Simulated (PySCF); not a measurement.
# C₆H₁₀OSi (SMILES C=CC(=C)C(=C)O[SiH3]): what the fields show

```xyz
18

C    -2.3180    0.5364   -1.6241
C    -2.1959   -0.1627   -0.5034
C    -0.9383   -0.5449    0.1332
C    -0.8861   -1.5962    0.9565
C     0.2929    0.2292   -0.1407
C     0.3083    1.5532   -0.2634
O     1.4059   -0.5363   -0.1953
Si    2.9920   -0.2159   -0.3253
H    -1.4629    0.9111   -2.1602
H    -3.2841    0.7469   -2.0506
H    -3.0817   -0.5522   -0.0176
H     0.0375   -1.9065    1.4135
H    -1.7630   -2.1790    1.1826
H     1.2286    2.0849   -0.4278
H    -0.5941    2.1287   -0.1818
H     3.5040   -1.5764   -0.2902
H     3.2938    0.4796   -1.5781
H     3.4522    0.6064    0.7962
```

Geometry: GFN2-xTB, NEB image 0 of 0 to 8.

The calculation used PBE0/pcSseg-1, SCF density, gas phase, non-relativistic in PySCF.

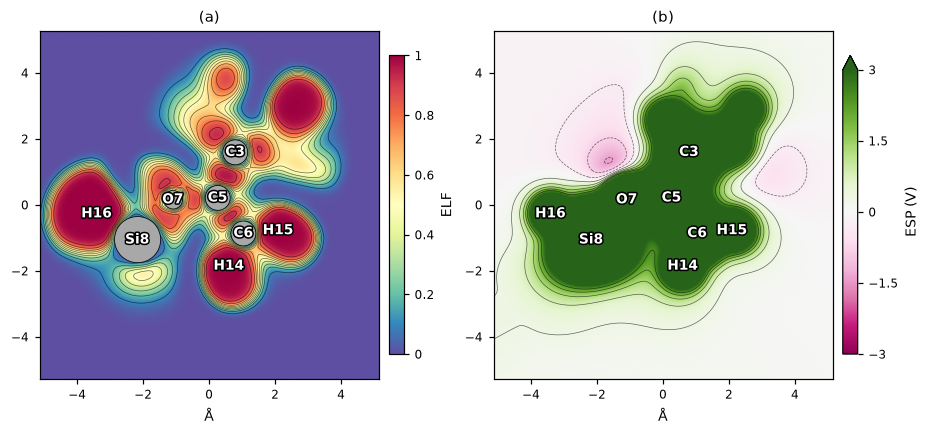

Figure 1. (a) ELF; (b) electrostatic potential on the plane of atoms C5, C6 and H14. Grey discs cover the atomic cores in the ELF map.

What do the fields say about this system?

Answer. The plane passes through C, O, Si and H nuclei. C–C (1.33 Å): the ELF peaks at about 0.95 between the atoms: a short, multiple covalent bond. C–O (1.35 Å): the ELF peaks at about 0.90 between the atoms (a shared but strongly polarised pair). Si–O (1.62 Å): the ELF peaks at about 0.90 between the atoms, as expected for a short, strongly polar bond. C–H (1.07 Å): the ELF climbs to about 1 towards the hydrogen, as it does in any bond to H; an ordinary covalent bond to hydrogen. C–C (1.48 Å): the ELF peaks at about 0.95 between the atoms; a shared electron pair. The ELF also peaks beside O7, away from the bonds: lone-pair regions. In this plane, outside the dense part of the molecule, the potential is most negative (−1.4 V) near O7.

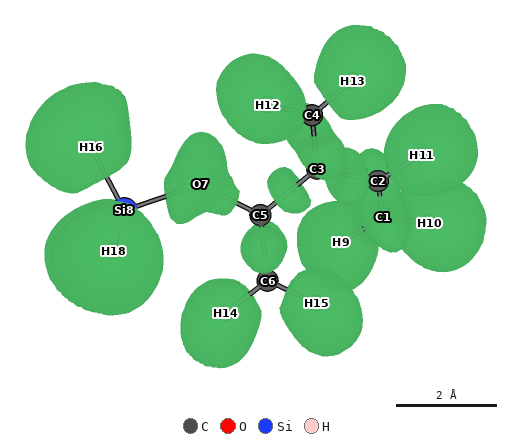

Figure 2. Isosurface of the ELF at 0.75 (green), seen at a tilt. Core shells and regions of very low density are left out.

Where are the electrons localised?

Answer. The surface consists of five regions between bonded C–C atoms (shared pairs), ten regions around hydrogen nuclei and one region on O in which the atom's valence shell and bonds are merged.

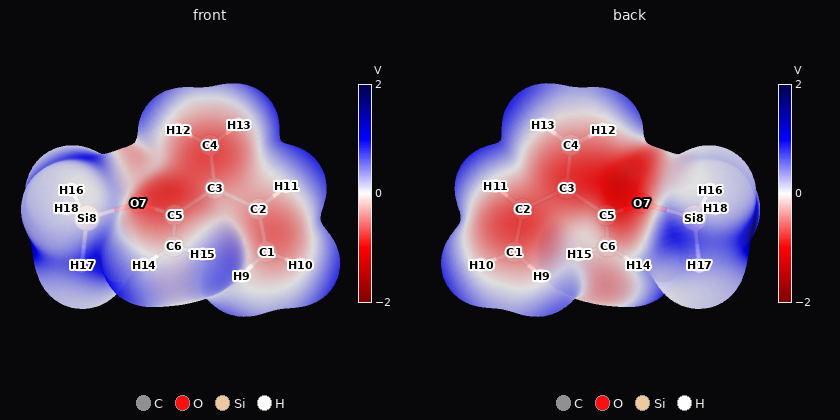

Figure 3. The molecular electrostatic potential painted on the density surface at 0.002 e/bohr³, seen from the front and from behind; red is negative and blue positive.

Describe the electrostatic potential map.

Answer. The most negative region (about −1.1 V) lies over O7, the most positive (about +1.7 V) over Si8. O7 is a likely acceptor of a hydrogen bond.

The PBE0/pcSseg-1 NMR shielding run behind this (18 atoms in its input) took 53 s (wall time) on one thread of Intel Xeon Platinum 8488C, with a peak memory of 1 GiB. The host was shared, so the time is rough.
